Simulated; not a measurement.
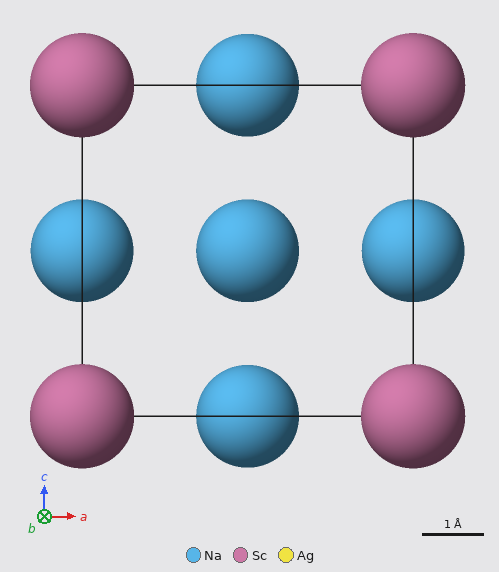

Crystalline Na3ScAg (a generated structure, set up in Pm-3m), before the relaxation. A spheres-only model of the cell of the calculation, seen along the b axis.

Method: DFT PBE, scalar-relativistic, plane waves, PAW.

The input:
```yaml
crystal:
  lattice:
    - [5.4626870992, 0.0, 0.0]
    - [0.0, 5.4626870992, 0.0]
    - [0.0, 0.0, 5.4626870992]
  atoms:
    - { symbol: Na, position: [0.0, 0.5, 0.5] }
    - { symbol: Na, position: [0.5, 0.0, 0.5] }
    - { symbol: Na, position: [0.5, 0.5, 0.0] }
    - { symbol: Sc, position: [0.0, 0.0, 0.0], spin: 0.77 }
    - { symbol: Ag, position: [0.5, 0.5, 0.5] }
basis:
  ecutwfc: 420
kpoints:
  mp_grid: { grid: [8, 8, 8] }
hamiltonian:
  xc: pbe
scf:
  occupations: { method: gaussian, width: 0.1 }
output:
  forces: true
  stress: true
  eigenvalues: true
  populations: true
magnetization:
  spin_polarized: true
relax:
  adjacent_minimum: "off"
  f_tol: 0.01
  max_steps: 80
  cell: { stress_tol: 0.05 }
```

Command:
```bash
dft run input.yaml --threads 1 --pin off --max-ram 2048MiB --backend cpu --events-out ev --progress --plain --runs-dir out
```

Question: What does the optimiser find from here?

Answer: After 2 accepted moves (3 points after the start) the energy has fallen by 8.9 meV per cell of the calculation. All forces vanish by symmetry, so only the cell relaxes. The pressure goes from 0.50 to 0.01 GPa. At 1 point the geometry stayed and the basis and grid were re-selected for the new cell (energy shift of 0.4 meV per cell of the calculation at most each time). The atoms keep their places relative to the cell (all moves are under 0.005 Å). The volume changes by +3.5 %, with a = b = c 5.463 → 5.525 Å (+1.1 %). Among the contacts that change: Na1–Sc4 3.863 → 3.907 Å, Na1–Ag5 2.731 → 2.763 Å. The space group stays Pm-3m (No. 221).

Final geometry:

```
Na Sc Ag
1.0
     5.52542    0.00000    0.00000
     0.00000    5.52542    0.00000
     0.00000    0.00000    5.52542
Na Sc Ag
3 1 1
Direct
  0.00000 0.50000 0.50000
  0.50000 0.00000 0.50000
  0.50000 0.50000 0.00000
  0.00000 0.00000 0.00000
  0.50000 0.50000 0.50000
```

The end point in the same view:

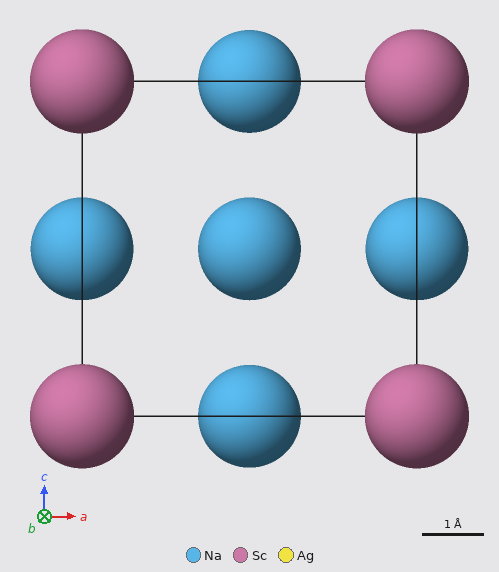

The PBE cell relaxation behind this (5 atoms in its input) needed 1.8 min of wall time on one thread of Intel Xeon Platinum 8259CL (Skylake/Cascade Lake), with a peak memory of 0.71 GiB. The host was shared, so the time is rough. The program was a development build.
